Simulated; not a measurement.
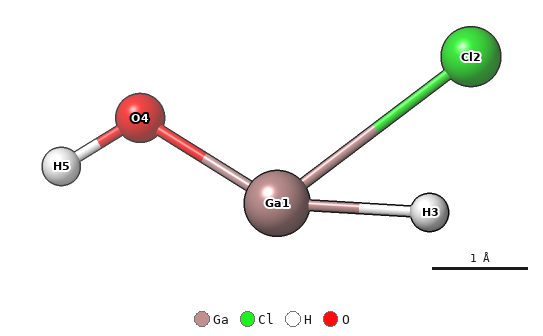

**Figure 1.** The input geometry (ball-and-stick view, seen at a tilt; atoms are numbered from 1 in the order of the input). Sticks mark near contacts. Bond lengths as drawn: Cl–Ga 2.58 Å, Ga–H 1.64 Å, Ga–O 1.81 Å and H–O 0.98 Å.

**Molecular dynamics, with input and output: GaH2ClO (part 1 of 4)**

The run: molecular dynamics of GaH2ClO. Method and program: RKS revPBE-D4/def2-mTZVP.

It belongs to a series of runs on one base structure; here: dynamics from the highest image of the converged band. Figures and captions count atoms from 1; the log counts them from 0 in places.

Input
```yaml
crystal:
  periodic: [false, false, false]
  atoms:
    - { symbol: Ga, position_ang: [0.237663, -0.275808, -0.438382] }
    - { symbol: Cl, position_ang: [1.318451, 0.264701, 1.837191] }
    - { symbol: H, position_ang: [1.764722, -0.10788, 0.127671] }
    - { symbol: O, position_ang: [-1.554205, -0.270384, -0.188514] }
    - { symbol: H, position_ang: [-2.05933, -0.45733, -1.004266] }
basis:
  gaussian: { orbitals: def2-mTZVP }
hamiltonian:
  xc: revpbe
  dispersion: d4
md:
  timestep: 0.5
  n_steps: 200
  ensemble: nve
  temperature: 300.0
  initial_velocities: maxwell_boltzmann
  seed: 3083
```

Machine: 2 threads of Intel Xeon (Granite Rapids), 32 GiB of memory available, shared host.

Run as:
```bash
dft run input.yaml --threads 2 --pin off --max-ram 3072MiB --backend cpu --events-out ev --progress --plain --runs-dir out
```

Output
```
Engine: dft, x86_64-unknown-linux-gnu
Functional definition: revPBE
  parameter kappa = 1.245
  parameter beta = 0.06672455060314922
  exchange = pbe_x(kappa = kappa, mu = beta*pi^2/3)
  correlation = pbe_c(beta = beta)
844 factors; their error is unknown
mean field evaluation 1: about -66965.4795 eV, gradient 7.4e1 eV
mean field evaluation 2: about -66848.1509 eV, gradient 2.0e2 eV
mean field evaluation 4: about -66971.7762 eV, gradient 3.1e1 eV
mean field evaluation 8: about -66974.6905 eV, gradient 3.2e-1 eV
mean field evaluation 16: about -66974.6716 eV, gradient 9.2e-4 eV
mean field -66974.67162833 eV, -2461.2737852781 hartree, gradient 2.8e-5 eV, S^2 0.000000; 0 other end points of the search recorded, 0 dependent functions left out
the calculation of the forces begins
reference -66974.67167098 eV, -2461.2737868454 hartree; 29, 29 occupied and 59, 59 virtual orbitals, 844 factors
md step     0: t =     0.00 fs  T =   300.0 K  F+E_penalty+E_count = -66974.90188070 eV  E_kin = 0.116334 eV  conserved = -66974.78554670 eV  (29 SCF iters)
these checks for a lower state are left out or cut short: starts, cluster_reference, orbital_swaps, neighbouring_geometries, increment
844 factors; their error is unknown
mean field -66974.66963059 eV, -2461.2737118627 hartree, gradient 1.7e-5 eV, S^2 0.000000; 0 other end points of the search recorded, 0 dependent functions left out
the calculation of the forces begins
reference -66974.66967320 eV, -2461.2737134285 hartree; 29, 29 occupied and 59, 59 virtual orbitals, 844 factors
md step     1: t =     0.50 fs  T =   295.5 K  F+E_penalty+E_count = -66974.90009628 eV  E_kin = 0.114579 eV  conserved = -66974.78551726 eV  (30 SCF iters, 3 dispersion substeps)
[... from here on the SCF iterations and repeated set-up lines of each step are left out, up to the last step ...]
md step     2: t =     1.00 fs  T =   282.4 K  F+E_penalty+E_count = -66974.89488910 eV  E_kin = 0.109491 eV  conserved = -66974.78539793 eV  (30 SCF iters, 3 dispersion substeps)
md step     3: t =     1.50 fs  T =   265.4 K  F+E_penalty+E_count = -66974.88815140 eV  E_kin = 0.102908 eV  conserved = -66974.78524361 eV  (30 SCF iters, 3 dispersion substeps)
md step     4: t =     2.00 fs  T =   250.5 K  F+E_penalty+E_count = -66974.88227963 eV  E_kin = 0.097141 eV  conserved = -66974.78513879 eV  (30 SCF iters, 3 dispersion substeps)
md step     5: t =     2.50 fs  T =   241.8 K  F+E_penalty+E_count = -66974.87889153 eV  E_kin = 0.093748 eV  conserved = -66974.78514378 eV  (30 SCF iters, 3 dispersion substeps)
md step     6: t =     3.00 fs  T =   239.0 K  F+E_penalty+E_count = -66974.87792344 eV  E_kin = 0.092673 eV  conserved = -66974.78525035 eV  (30 SCF iters, 3 dispersion substeps)
md step     7: t =     3.50 fs  T =   238.2 K  F+E_penalty+E_count = -66974.87775263 eV  E_kin = 0.092364 eV  conserved = -66974.78538842 eV  (30 SCF iters, 3 dispersion substeps)
md step     8: t =     4.00 fs  T =   234.1 K  F+E_penalty+E_count = -66974.87624882 eV  E_kin = 0.090772 eV  conserved = -66974.78547697 eV  (30 SCF iters, 3 dispersion substeps)
md step     9: t =     4.50 fs  T =   223.2 K  F+E_penalty+E_count = -66974.87200966 eV  E_kin = 0.086536 eV  conserved = -66974.78547357 eV  (30 SCF iters, 3 dispersion substeps)
md step    10: t =     5.00 fs  T =   205.4 K  F+E_penalty+E_count = -66974.86503614 eV  E_kin = 0.079648 eV  conserved = -66974.78538807 eV  (30 SCF iters, 3 dispersion substeps)
md step    11: t =     5.50 fs  T =   184.0 K  F+E_penalty+E_count = -66974.85661468 eV  E_kin = 0.071350 eV  conserved = -66974.78526458 eV  (30 SCF iters, 3 dispersion substeps)
md step    12: t =     6.00 fs  T =   163.7 K  F+E_penalty+E_count = -66974.84865249 eV  E_kin = 0.063498 eV  conserved = -66974.78515434 eV  (30 SCF iters, 3 dispersion substeps)
md step    13: t =     6.50 fs  T =   149.0 K  F+E_penalty+E_count = -66974.84287251 eV  E_kin = 0.057776 eV  conserved = -66974.78509698 eV  (30 SCF iters, 3 dispersion substeps)
md step    14: t =     7.00 fs  T =   142.0 K  F+E_penalty+E_count = -66974.84017766 eV  E_kin = 0.055066 eV  conserved = -66974.78511139 eV  (30 SCF iters, 3 dispersion substeps)
md step    15: t =     7.50 fs  T =   142.2 K  F+E_penalty+E_count = -66974.84034362 eV  E_kin = 0.055151 eV  conserved = -66974.78519307 eV  (29 SCF iters, 3 dispersion substeps)
md step    16: t =     8.00 fs  T =   146.4 K  F+E_penalty+E_count = -66974.84209292 eV  E_kin = 0.056778 eV  conserved = -66974.78531443 eV  (30 SCF iters, 3 dispersion substeps)
md step    17: t =     8.50 fs  T =   149.9 K  F+E_penalty+E_count = -66974.84354366 eV  E_kin = 0.058115 eV  conserved = -66974.78542881 eV  (29 SCF iters, 3 dispersion substeps)
md step    18: t =     9.00 fs  T =   148.2 K  F+E_penalty+E_count = -66974.84295400 eV  E_kin = 0.057471 eV  conserved = -66974.78548272 eV  (29 SCF iters, 3 dispersion substeps)
md step    19: t =     9.50 fs  T =   139.5 K  F+E_penalty+E_count = -66974.83955223 eV  E_kin = 0.054113 eV  conserved = -66974.78543917 eV  (29 SCF iters, 3 dispersion substeps)
md step    20: t =    10.00 fs  T =   125.8 K  F+E_penalty+E_count = -66974.83408094 eV  E_kin = 0.048775 eV  conserved = -66974.78530558 eV  (29 SCF iters, 3 dispersion substeps)
md step    21: t =    10.50 fs  T =   112.2 K  F+E_penalty+E_count = -66974.82864637 eV  E_kin = 0.043502 eV  conserved = -66974.78514411 eV  (29 SCF iters, 3 dispersion substeps)
md step    22: t =    11.00 fs  T =   105.0 K  F+E_penalty+E_count = -66974.82574803 eV  E_kin = 0.040705 eV  conserved = -66974.78504336 eV  (30 SCF iters, 3 dispersion substeps)
md step    23: t =    11.50 fs  T =   108.0 K  F+E_penalty+E_count = -66974.82693735 eV  E_kin = 0.041878 eV  conserved = -66974.78505973 eV  (29 SCF iters, 3 dispersion substeps)
md step    24: t =    12.00 fs  T =   120.7 K  F+E_penalty+E_count = -66974.83197357 eV  E_kin = 0.046798 eV  conserved = -66974.78517548 eV  (29 SCF iters, 3 dispersion substeps)
md step    25: t =    12.50 fs  T =   138.7 K  F+E_penalty+E_count = -66974.83908820 eV  E_kin = 0.053776 eV  conserved = -66974.78531264 eV  (29 SCF iters, 3 dispersion substeps)
md step    26: t =    13.00 fs  T =   156.7 K  F+E_penalty+E_count = -66974.84615451 eV  E_kin = 0.060765 eV  conserved = -66974.78538979 eV  (29 SCF iters, 3 dispersion substeps)
md step    27: t =    13.50 fs  T =   171.7 K  F+E_penalty+E_count = -66974.85193394 eV  E_kin = 0.066564 eV  conserved = -66974.78537013 eV  (29 SCF iters, 3 dispersion substeps)
md step    28: t =    14.00 fs  T =   184.1 K  F+E_penalty+E_count = -66974.85667038 eV  E_kin = 0.071400 eV  conserved = -66974.78527032 eV  (29 SCF iters, 3 dispersion substeps)
md step    29: t =    14.50 fs  T =   197.9 K  F+E_penalty+E_count = -66974.86186941 eV  E_kin = 0.076731 eV  conserved = -66974.78513846 eV  (29 SCF iters, 3 dispersion substeps)
md step    30: t =    15.00 fs  T =   218.0 K  F+E_penalty+E_count = -66974.86956865 eV  E_kin = 0.084542 eV  conserved = -66974.78502654 eV  (29 SCF iters, 3 dispersion substeps)
md step    31: t =    15.50 fs  T =   249.0 K  F+E_penalty+E_count = -66974.88151997 eV  E_kin = 0.096548 eV  conserved = -66974.78497224 eV  (29 SCF iters, 3 dispersion substeps)
md step    32: t =    16.00 fs  T =   292.9 K  F+E_penalty+E_count = -66974.89858221 eV  E_kin = 0.113591 eV  conserved = -66974.78499131 eV  (29 SCF iters, 3 dispersion substeps)
md step    33: t =    16.50 fs  T =   349.1 K  F+E_penalty+E_count = -66974.92046386 eV  E_kin = 0.135388 eV  conserved = -66974.78507567 eV  (29 SCF iters, 3 dispersion substeps)
md step    34: t =    17.00 fs  T =   414.3 K  F+E_penalty+E_count = -66974.94585386 eV  E_kin = 0.160659 eV  conserved = -66974.78519470 eV  (29 SCF iters, 3 dispersion substeps)
md step    35: t =    17.50 fs  T =   483.8 K  F+E_penalty+E_count = -66974.97291829 eV  E_kin = 0.187618 eV  conserved = -66974.78530018 eV  (29 SCF iters, 3 dispersion substeps)
md step    36: t =    18.00 fs  T =   553.7 K  F+E_penalty+E_count = -66975.00006617 eV  E_kin = 0.214726 eV  conserved = -66974.78534016 eV  (29 SCF iters, 3 dispersion substeps)
md step    37: t =    18.50 fs  T =   622.7 K  F+E_penalty+E_count = -66975.02675180 eV  E_kin = 0.241469 eV  conserved = -66974.78528289 eV  (30 SCF iters, 3 dispersion substeps)
md step    38: t =    19.00 fs  T =   693.2 K  F+E_penalty+E_count = -66975.05393720 eV  E_kin = 0.268795 eV  conserved = -66974.78514263 eV  (30 SCF iters, 3 dispersion substeps)
md step    39: t =    19.50 fs  T =   770.7 K  F+E_penalty+E_count = -66975.08384069 eV  E_kin = 0.298856 eV  conserved = -66974.78498472 eV  (29 SCF iters, 3 dispersion substeps)
md step    40: t =    20.00 fs  T =   861.4 K  F+E_penalty+E_count = -66975.11892193 eV  E_kin = 0.334028 eV  conserved = -66974.78489354 eV  (29 SCF iters, 3 dispersion substeps)
md step    41: t =    20.50 fs  T =   968.8 K  F+E_penalty+E_count = -66975.16060765 eV  E_kin = 0.375692 eV  conserved = -66974.78491612 eV  (29 SCF iters, 3 dispersion substeps)
md step    42: t =    21.00 fs  T =  1092.3 K  F+E_penalty+E_count = -66975.20858846 eV  E_kin = 0.423560 eV  conserved = -66974.78502856 eV  (29 SCF iters, 3 dispersion substeps)
md step    43: t =    21.50 fs  T =  1227.5 K  F+E_penalty+E_count = -66975.26117573 eV  E_kin = 0.476019 eV  conserved = -66974.78515706 eV  (29 SCF iters, 3 dispersion substeps)
md step    44: t =    22.00 fs  T =  1369.8 K  F+E_penalty+E_count = -66975.31641649 eV  E_kin = 0.531184 eV  conserved = -66974.78523293 eV  (29 SCF iters, 3 dispersion substeps)
md step    45: t =    22.50 fs  T =  1516.1 K  F+E_penalty+E_count = -66975.37315944 eV  E_kin = 0.587926 eV  conserved = -66974.78523350 eV  (29 SCF iters, 3 dispersion substeps)
md step    46: t =    23.00 fs  T =  1666.6 K  F+E_penalty+E_count = -66975.43144699 eV  E_kin = 0.646262 eV  conserved = -66974.78518468 eV  (29 SCF iters, 3 dispersion substeps)
md step    47: t =    23.50 fs  T =  1823.3 K  F+E_penalty+E_count = -66975.49216325 eV  E_kin = 0.707026 eV  conserved = -66974.78513691 eV  (29 SCF iters, 3 dispersion substeps)
md step    48: t =    24.00 fs  T =  1988.6 K  F+E_penalty+E_count = -66975.55627496 eV  E_kin = 0.771136 eV  conserved = -66974.78513885 eV  (29 SCF iters, 3 dispersion substeps)
md step    49: t =    24.50 fs  T =  2163.2 K  F+E_penalty+E_count = -66975.62407144 eV  E_kin = 0.838851 eV  conserved = -66974.78522037 eV  (29 SCF iters, 3 dispersion substeps)
md step    50: t =    25.00 fs  T =  2344.9 K  F+E_penalty+E_count = -66975.69467952 eV  E_kin = 0.909294 eV  conserved = -66974.78538594 eV  (29 SCF iters, 3 dispersion substeps)
md step    51: t =    25.50 fs  T =  2528.1 K  F+E_penalty+E_count = -66975.76596808 eV  E_kin = 0.980352 eV  conserved = -66974.78561604 eV  (28 SCF iters, 3 dispersion substeps)
md step    52: t =    26.00 fs  T =  2705.1 K  F+E_penalty+E_count = -66975.83483778 eV  E_kin = 1.048967 eV  conserved = -66974.78587108 eV  (28 SCF iters, 3 dispersion substeps)
md step    53: t =    26.50 fs  T =  2867.0 K  F+E_penalty+E_count = -66975.89784280 eV  E_kin = 1.111748 eV  conserved = -66974.78609432 eV  (28 SCF iters, 3 dispersion substeps)
md step    54: t =    27.00 fs  T =  3006.4 K  F+E_penalty+E_count = -66975.95205727 eV  E_kin = 1.165828 eV  conserved = -66974.78622936 eV  (29 SCF iters, 3 dispersion substeps)
md step    55: t =    27.50 fs  T =  3119.5 K  F+E_penalty+E_count = -66975.99593341 eV  E_kin = 1.209692 eV  conserved = -66974.78624176 eV  (29 SCF iters, 5 dispersion substeps)
md step    56: t =    28.00 fs  T =  3207.1 K  F+E_penalty+E_count = -66976.02979470 eV  E_kin = 1.243652 eV  conserved = -66974.78614231 eV  (29 SCF iters, 5 dispersion substeps)
md step    57: t =    28.50 fs  T =  3274.1 K  F+E_penalty+E_count = -66976.05561718 eV  E_kin = 1.269621 eV  conserved = -66974.78599592 eV  (29 SCF iters, 5 dispersion substeps)
md step    58: t =    29.00 fs  T =  3327.0 K  F+E_penalty+E_count = -66976.07601719 eV  E_kin = 1.290127 eV  conserved = -66974.78589043 eV  (29 SCF iters, 5 dispersion substeps)
md step    59: t =    29.50 fs  T =  3370.6 K  F+E_penalty+E_count = -66976.09292003 eV  E_kin = 1.307039 eV  conserved = -66974.78588124 eV  (29 SCF iters, 5 dispersion substeps)
md step    60: t =    30.00 fs  T =  3406.0 K  F+E_penalty+E_count = -66976.10672949 eV  E_kin = 1.320775 eV  conserved = -66974.78595466 eV  (29 SCF iters, 5 dispersion substeps)
md step    61: t =    30.50 fs  T =  3431.1 K  F+E_penalty+E_count = -66976.11653595 eV  E_kin = 1.330495 eV  conserved = -66974.78604129 eV  (29 SCF iters, 5 dispersion substeps)
md step    62: t =    31.00 fs  T =  3442.9 K  F+E_penalty+E_count = -66976.12115680 eV  E_kin = 1.335087 eV  conserved = -66974.78606983 eV  (29 SCF iters, 5 dispersion substeps)
md step    63: t =    31.50 fs  T =  3440.7 K  F+E_penalty+E_count = -66976.12023793 eV  E_kin = 1.334229 eV  conserved = -66974.78600884 eV  (29 SCF iters, 5 dispersion substeps)
md step    64: t =    32.00 fs  T =  3426.9 K  F+E_penalty+E_count = -66976.11476472 eV  E_kin = 1.328889 eV  conserved = -66974.78587568 eV  (29 SCF iters, 5 dispersion substeps)
md step    65: t =    32.50 fs  T =  3406.9 K  F+E_penalty+E_count = -66976.10683296 eV  E_kin = 1.321117 eV  conserved = -66974.78571572 eV  (29 SCF iters, 3 dispersion substeps)
md step    66: t =    33.00 fs  T =  3386.9 K  F+E_penalty+E_count = -66976.09895889 eV  E_kin = 1.313380 eV  conserved = -66974.78557861 eV  (29 SCF iters, 3 dispersion substeps)
md step    67: t =    33.50 fs  T =  3372.5 K  F+E_penalty+E_count = -66976.09330563 eV  E_kin = 1.307805 eV  conserved = -66974.78550033 eV  (29 SCF iters, 3 dispersion substeps)
md step    68: t =    34.00 fs  T =  3366.9 K  F+E_penalty+E_count = -66976.09110385 eV  E_kin = 1.305606 eV  conserved = -66974.78549735 eV  (29 SCF iters, 3 dispersion substeps)
md step    69: t =    34.50 fs  T =  3370.0 K  F+E_penalty+E_count = -66976.09238995 eV  E_kin = 1.306826 eV  conserved = -66974.78556409 eV  (29 SCF iters, 3 dispersion substeps)
md step    70: t =    35.00 fs  T =  3379.3 K  F+E_penalty+E_count = -66976.09610156 eV  E_kin = 1.310428 eV  conserved = -66974.78567374 eV  (29 SCF iters, 3 dispersion substeps)
md step    71: t =    35.50 fs  T =  3390.4 K  F+E_penalty+E_count = -66976.10051510 eV  E_kin = 1.314732 eV  conserved = -66974.78578277 eV  (29 SCF iters, 3 dispersion substeps)
md step    72: t =    36.00 fs  T =  3399.1 K  F+E_penalty+E_count = -66976.10394271 eV  E_kin = 1.318101 eV  conserved = -66974.78584219 eV  (29 SCF iters, 3 dispersion substeps)
md step    73: t =    36.50 fs  T =  3403.1 K  F+E_penalty+E_count = -66976.10549111 eV  E_kin = 1.319672 eV  conserved = -66974.78581904 eV  (29 SCF iters, 3 dispersion substeps)
md step    74: t =    37.00 fs  T =  3403.5 K  F+E_penalty+E_count = -66976.10554016 eV  E_kin = 1.319818 eV  conserved = -66974.78572265 eV  (29 SCF iters, 3 dispersion substeps)
md step    75: t =    37.50 fs  T =  3403.9 K  F+E_penalty+E_count = -66976.10556711 eV  E_kin = 1.319955 eV  conserved = -66974.78561220 eV  (29 SCF iters, 3 dispersion substeps)
md step    76: t =    38.00 fs  T =  3408.3 K  F+E_penalty+E_count = -66976.10722248 eV  E_kin = 1.321652 eV  conserved = -66974.78557035 eV  (29 SCF iters, 3 dispersion substeps)
md step    77: t =    38.50 fs  T =  3418.0 K  F+E_penalty+E_count = -66976.11107884 eV  E_kin = 1.325430 eV  conserved = -66974.78564904 eV  (29 SCF iters, 3 dispersion substeps)
md step    78: t =    39.00 fs  T =  3429.8 K  F+E_penalty+E_count = -66976.11585425 eV  E_kin = 1.330024 eV  conserved = -66974.78583048 eV  (29 SCF iters, 3 dispersion substeps)
md step    79: t =    39.50 fs  T =  3436.6 K  F+E_penalty+E_count = -66976.11868056 eV  E_kin = 1.332641 eV  conserved = -66974.78603933 eV  (28 SCF iters, 3 dispersion substeps)
md step    80: t =    40.00 fs  T =  3429.9 K  F+E_penalty+E_count = -66976.11623708 eV  E_kin = 1.330042 eV  conserved = -66974.78619472 eV  (28 SCF iters, 3 dispersion substeps)
md step    81: t =    40.50 fs  T =  3403.3 K  F+E_penalty+E_count = -66976.10599230 eV  E_kin = 1.319738 eV  conserved = -66974.78625459 eV  (29 SCF iters, 3 dispersion substeps)
md step    82: t =    41.00 fs  T =  3354.1 K  F+E_penalty+E_count = -66976.08687542 eV  E_kin = 1.300649 eV  conserved = -66974.78622623 eV  (28 SCF iters, 3 dispersion substeps)
md step    83: t =    41.50 fs  T =  3282.9 K  F+E_penalty+E_count = -66976.05919862 eV  E_kin = 1.273052 eV  conserved = -66974.78614708 eV  (28 SCF iters, 3 dispersion substeps)
md step    84: t =    42.00 fs  T =  3192.6 K  F+E_penalty+E_count = -66976.02409293 eV  E_kin = 1.238033 eV  conserved = -66974.78605950 eV  (28 SCF iters, 3 dispersion substeps)
md step    85: t =    42.50 fs  T =  3086.4 K  F+E_penalty+E_count = -66975.98283931 eV  E_kin = 1.196845 eV  conserved = -66974.78599468 eV  (28 SCF iters, 3 dispersion substeps)
md step    86: t =    43.00 fs  T =  2966.6 K  F+E_penalty+E_count = -66975.93636628 eV  E_kin = 1.150401 eV  conserved = -66974.78596538 eV  (28 SCF iters, 3 dispersion substeps)
md step    87: t =    43.50 fs  T =  2834.3 K  F+E_penalty+E_count = -66975.88504469 eV  E_kin = 1.099081 eV  conserved = -66974.78596347 eV  (29 SCF iters, 3 dispersion substeps)
md step    88: t =    44.00 fs  T =  2689.3 K  F+E_penalty+E_count = -66975.82881477 eV  E_kin = 1.042851 eV  conserved = -66974.78596369 eV  (29 SCF iters, 3 dispersion substeps)
md step    89: t =    44.50 fs  T =  2531.5 K  F+E_penalty+E_count = -66975.76760517 eV  E_kin = 0.981678 eV  conserved = -66974.78592723 eV  (29 SCF iters, 3 dispersion substeps)
md step    90: t =    45.00 fs  T =  2362.6 K  F+E_penalty+E_count = -66975.70196445 eV  E_kin = 0.916153 eV  conserved = -66974.78581151 eV  (29 SCF iters, 3 dispersion substeps)
md step    91: t =    45.50 fs  T =  2187.1 K  F+E_penalty+E_count = -66975.63372100 eV  E_kin = 0.848128 eV  conserved = -66974.78559294 eV  (29 SCF iters, 3 dispersion substeps)
md step    92: t =    46.00 fs  T =  2014.1 K  F+E_penalty+E_count = -66975.56632566 eV  E_kin = 0.781035 eV  conserved = -66974.78529105 eV  (29 SCF iters, 3 dispersion substeps)
md step    93: t =    46.50 fs  T =  1855.5 K  F+E_penalty+E_count = -66975.50451794 eV  E_kin = 0.719541 eV  conserved = -66974.78497645 eV  (30 SCF iters, 3 dispersion substeps)
md step    94: t =    47.00 fs  T =  1723.9 K  F+E_penalty+E_count = -66975.45322364 eV  E_kin = 0.668479 eV  conserved = -66974.78474440 eV  (30 SCF iters, 3 dispersion substeps)
md step    95: t =    47.50 fs  T =  1628.4 K  F+E_penalty+E_count = -66975.41610263 eV  E_kin = 0.631442 eV  conserved = -66974.78466021 eV  (30 SCF iters, 3 dispersion substeps)
md step    96: t =    48.00 fs  T =  1572.6 K  F+E_penalty+E_count = -66975.39455156 eV  E_kin = 0.609833 eV  conserved = -66974.78471887 eV  (30 SCF iters, 3 dispersion substeps)
md step    97: t =    48.50 fs  T =  1554.8 K  F+E_penalty+E_count = -66975.38776134 eV  E_kin = 0.602908 eV  conserved = -66974.78485340 eV  (30 SCF iters, 5 dispersion substeps)
md step    98: t =    49.00 fs  T =  1569.8 K  F+E_penalty+E_count = -66975.39370938 eV  E_kin = 0.608725 eV  conserved = -66974.78498438 eV  (30 SCF iters, 5 dispersion substeps)
md step    99: t =    49.50 fs  T =  1612.5 K  F+E_penalty+E_count = -66975.41036599 eV  E_kin = 0.625300 eV  conserved = -66974.78506639 eV  (30 SCF iters, 5 dispersion substeps)
md step   100: t =    50.00 fs  T =  1679.6 K  F+E_penalty+E_count = -66975.43641807 eV  E_kin = 0.651318 eV  conserved = -66974.78510053 eV  (30 SCF iters, 5 dispersion substeps)
```

The revPBE-D4/def2-mTZVP dynamics run behind this (5 atoms in its input) needed 1.8 min of wall time on 2 threads of Intel Xeon 6975P-C (Granite Rapids). The machine was shared with other jobs. The program was a development build.
